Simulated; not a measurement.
## Single-point calculation of Al3O2

- system: Al3O2 (Pn-3m, 10 atoms in the cell)
- method: DFT PBE, scalar-relativistic, plane waves, PAW, no spin polarisation

The structure was made by swapping elements on the sites of another compound; it need not be a known phase. It belongs to a series of runs on one base structure; here: Mg3P2 type (Pn-3m, No. 224). Figures and captions count atoms from 1; the log counts them from 0 in places.

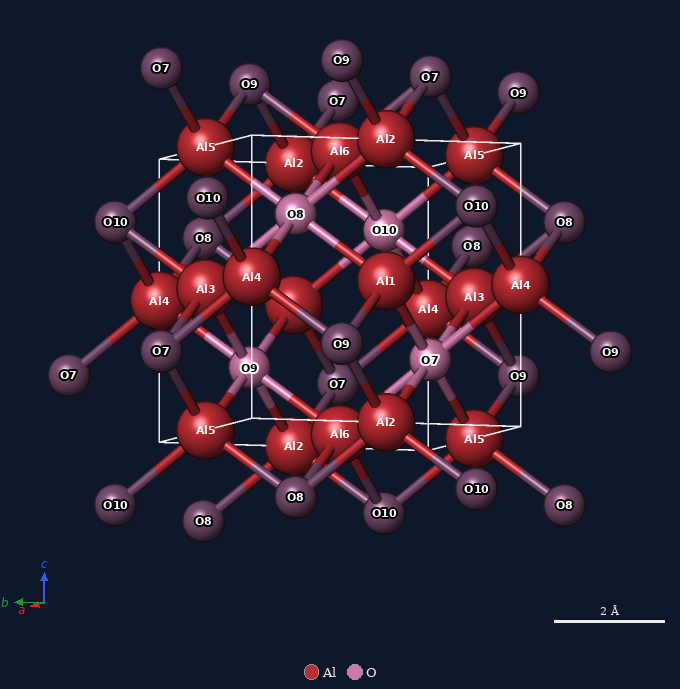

The structure as given in the input (ball-and-stick view of the cell of the calculation, seen at an oblique angle; neighbours outside the cell are drawn fainter; atoms are numbered from 1 in the order of the input).

**Input file**
```yaml
crystal:
  lattice:
    - [5.1692079883, 0.0, 0.0]
    - [0.0, 5.1692079883, 0.0]
    - [0.0, 0.0, 5.1692079883]
  atoms:
    - { symbol: Al, position: [0.0, 0.5, 0.5] }
    - { symbol: Al, position: [0.0, 0.5, 0.0] }
    - { symbol: Al, position: [0.5, 0.0, 0.5] }
    - { symbol: Al, position: [0.0, 0.0, 0.5] }
    - { symbol: Al, position: [0.5, 0.0, 0.0] }
    - { symbol: Al, position: [0.5, 0.5, 0.0] }
    - { symbol: O, position: [0.25, 0.25, 0.25] }
    - { symbol: O, position: [0.25, 0.75, 0.75] }
    - { symbol: O, position: [0.75, 0.75, 0.25] }
    - { symbol: O, position: [0.75, 0.25, 0.75] }
basis:
  ecutwfc: 420
kpoints:
  mp_grid: { grid: [4, 4, 4] }
hamiltonian:
  xc: pbe
scf:
  occupations: { method: gaussian, width: 0.1 }
  lower_state_search: "off"
output:
  forces: true
  stress: true
  eigenvalues: true
```

Command:
```bash
dft run input.yaml --threads 1 --pin off --max-ram 2560MiB --backend cpu --events-out ev --progress --plain --runs-dir out
```

**Log**
```
Engine: dft, x86_64-unknown-linux-gnu
Pseudopotentials: kind: paw
Pseudopotential: Al, paw, valence charge 3, recommended cutoff 420 eV (normal), Al.paw
Pseudopotential: O, paw, valence charge 6, recommended cutoff 420 eV (normal), O.paw
Functional definition: PBE
  parameter kappa = 0.804
  parameter beta = 0.06672455060314922
  exchange = pbe_x(kappa = kappa, mu = beta*pi^2/3)
  correlation = pbe_c(beta = beta)
Crystal: 10 atoms, lattice volume = 138.125 Å³
Basis set: ecut = 420 eV, 2721 PW (Γ), exchange–correlation on 72×72×72 points (8 copies of the dense FFT grid, shifted against one another)
Bands: 31, of which v1, the nominal top of the filled ones, is band 21 counted from 1 (20 counted from 0)
Symmetry: 48 space group operations
Space group: Pn-3m (ITA 224), of the structure as read, at distance tolerance 5.2e-5 Å
k-points: 10 of 64
Non-local potential: Al, projectors of the file, l = 0: 2, l = 1: 2, l = 2: 1
Non-local potential: O, projectors of the file, l = 0: 2, l = 1: 2, l = 2: 1
PAW form: soft (Blöchl's): semilocal exchange-correlation on the pseudo side does not see the compensation charge
PAW one-centre angular grid: Al, 110 points (default); XC on 64 Gauss nodes
PAW one-centre angular grid: O, 110 points (default); XC on 64 Gauss nodes
Initial density: superposition of atomic densities (neutral atoms: chi_scale 0, normalization atom), corrected by the library's trained network
Initial wavefunctions: pseudopotential atomic-orbital guess
Functional: x = pbe(κ = 0.804, μ = 0.2195149727645171), c = pbe(β = 0.06672455060314922)
SCF iter   1: F=—  HF=-5488.345422 eV  |F-HF|=—  |Δ(HF+E_count)|=         —  Δρ=8.08e-3  dr2=5.88e-2  ethr=1.77e-3  ⟨swp⟩=6.1  Hψ=1496  notcnv=0
preconditioner: auto → Kerker (q_TF=auto, 2.237 Å⁻¹)  [metal: Δε(μ)=0.016 eV  Ē_g=7.868 eV  σ=0.100 eV  W_gap=0.09  n_scr=26 (ndim 8)  ℏωp=18.4 eV  f_vac=0.003  D(μ)=10.04/eV (n_scr^D=92)]
SCF iter   2: F=—  HF=-5488.338627 eV  |F-HF|=—  |Δ(HF+E_count)|=   6.80e-3  Δρ=4.59e-3  dr2=2.52e-2  ethr=1.40e-4  ⟨swp⟩=1.0  Hψ=390  notcnv=0  defer=3
SCF iter   3: F=—  HF=-5488.333309 eV  |F-HF|=—  |Δ(HF+E_count)|=   5.32e-3  Δρ=7.68e-4  dr2=7.06e-4  ethr=6.01e-5  ⟨swp⟩=1.9  Hψ=394  notcnv=0  defer=3
SCF iter   4: F=—  HF=-5488.333174 eV  |F-HF|=—  |Δ(HF+E_count)|=   1.35e-4  Δρ=1.76e-4  dr2=3.88e-5  ethr=1.68e-6  ⟨swp⟩=2.1  Hψ=452  notcnv=0  defer=3
SCF iter   5: F=—  HF=-5488.333210 eV  |F-HF|=—  |Δ(HF+E_count)|=   3.61e-5  Δρ=3.45e-5  dr2=1.67e-6  ethr=9.24e-8  ⟨swp⟩=2.0  Hψ=456  notcnv=0  defer=3
SCF iter   6: F=—  HF=-5488.333212 eV  |F-HF|=—  |Δ(HF+E_count)|=   1.35e-6  Δρ=8.18e-6  dr2=1.37e-7  ethr=3.97e-9  ⟨swp⟩=2.1  Hψ=389  notcnv=0  defer=3
SCF iter   7: F=-5488.333212 eV  HF=-5488.333212 eV  |F-HF|=1.72e-8  |Δ(HF+E_count)|=   1.35e-7  Δρ=2.65e-6  dr2=1.90e-8  ethr=2.38e-10  ⟨swp⟩=9.2  Hψ=1393  notcnv=0
SCF 1 converged in 7 iterations: F = -5488.333212 eV  dr2 = 1.90e-8
  greatest PAW one-centre occupation: 0.891 electrons in one spin orbital (limit 2), on the O atom at site 6 (counted from 0), in its partial waves of l = 0
SCF converged after 7 iterations
Free energy (F): -5488.333212 eV
Harris-Foulkes:  -5488.333212 eV  (|F-HF|=1.72e-8)
Internal energy: -5488.282740 eV  (E = F + TS)
E sigma→0 (E₀):  -5488.307976 eV
Entropy (-TS):   -0.050472 eV (-5.047 meV/atom)
Fermi energy:    7.831275 eV
--- Per-component energies (eV) ---
  E_band       = -19.332872
  E_kinetic    = 835.433749
  E_local      = -1752.334469  (includes V_loc(G=0)·N_el)
  E_nonlocal   = 252.591479
  E_hartree    = 677.343789
  E_xc         = -533.410437
  E_vxc        = -550.264458  (∫ρ·V_xc dr)
  E_paw        = -3431.305308  (= ΣΔE_a)
  E_vpaw       = -159.453683  (= ΣTr[D̂ρ^β])
  E_aug_tail   = 0.009085  (compensation charges beyond the density's cutoff)
  E_ewald      = -1536.610627
  E_smearing   = -0.050472  (= −TS)
  E_closure    = -0.000000  (closes the sum)
  Σ components = -5488.333212   (vs F -5488.333212, Δ=0.00e0)
--- Forces (eV/Å), atoms counted from 1 ---
  atom   1  Al     0.00000000     0.00000000     0.00000000
  atom   2  Al     0.00000000    -0.00000000     0.00000000
  atom   3  Al     0.00000000     0.00000000    -0.00000000
  atom   4  Al     0.00000000     0.00000000     0.00000000
  atom   5  Al     0.00000000     0.00000000    -0.00000000
  atom   6  Al     0.00000000     0.00000000     0.00000000
  atom   7  O      0.00000000    -0.00000000    -0.00000000
  atom   8  O      0.00000000    -0.00000000     0.00000000
  atom   9  O      0.00000000     0.00000000    -0.00000000
  atom  10  O      0.00000000    -0.00000000     0.00000000
  max |Σ_I F_I| component: 5.78e-19 eV/Å
--- Stress (GPa, compression-positive) ---
        4.318049      -0.000000       0.000000
        0.000000       4.318049      -0.000000
        0.000000      -0.000000       4.318049
  P = ⅓ Tr σ = 4.3180 GPa (43.180 kbar)
--- Band table (eV; the first three rows and the last of 10) ---
  k-point 0: bands = ["-12.8067", "-12.2634", "-12.2634", "-12.2634", "-1.6194", "-1.6194", "0.5638", "0.5638", "0.5638", "1.1065", "1.3452", "1.5257", "1.5257", "1.5257", "2.7199", "2.7199", "2.7199", "5.3498", "5.3498", "5.3498", "7.3301", "7.3301", "9.0625", "9.0625", "11.0443", "11.0443", "11.0443", "11.4047", "11.7787", "11.7787", "11.7787"]
  k-point 1: bands = ["-12.7301", "-12.3460", "-12.2614", "-12.2614", "-1.4239", "-1.3774", "0.1267", "0.1626", "0.5473", "0.5473", "1.2054", "1.3948", "1.3948", "1.9736", "2.6300", "2.6300", "3.4084", "5.4397", "6.0908", "6.0908", "7.7023", "7.7927", "8.8296", "8.9307", "10.1056", "10.1056", "10.6952", "11.5751", "11.6229", "11.6229", "11.6233"]
  k-point 2: bands = ["-12.5411", "-12.5411", "-12.2595", "-12.2595", "-0.8283", "-0.8283", "-0.7133", "-0.7133", "0.5126", "0.5126", "1.3161", "1.3161", "1.5441", "1.5441", "2.5384", "2.5384", "4.8036", "4.8036", "7.2820", "7.2820", "8.4743", "8.4743", "8.5102", "8.5102", "8.7413", "8.7413", "10.6891", "10.6891", "11.5205", "11.5205", "12.2165"]
  k-point 9: bands = ["-12.4167", "-12.4167", "-12.4167", "-12.3059", "-1.7888", "-1.7888", "-1.7888", "0.5969", "1.4106", "1.4106", "1.4106", "1.6152", "1.6152", "2.8250", "2.8250", "2.8250", "4.2172", "4.2172", "4.2172", "8.2346", "8.2346", "8.2346", "9.0090", "9.0678", "9.5121", "9.5121", "9.5121", "11.4552", "11.4552", "13.3297", "13.3297"]
```

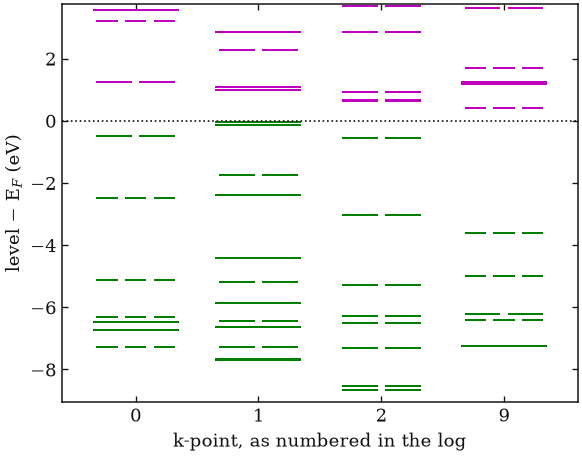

Kohn–Sham levels near the Fermi level (dotted) at the few k-points that the log prints; levels within 0.02 eV of each other stand side by side. The system is metallic on the full mesh.

**Summary**

```tsv
quantity	value
outcome	converged
space group (tolerance 0.01 Å)	Pn-3m (224)
electrons treated	42
free energy	−5488.3332 eV
Fermi energy	7.831 eV
gap on the k-point mesh	none (metallic)
pressure	4.32 GPa
largest force (length of the vector)	under 0.001 eV/Å
hardware	1 thread of Intel Xeon (Granite Rapids), 192 GiB of memory available, shared host
wall time	1.8 s
peak memory	0.41 GiB
```
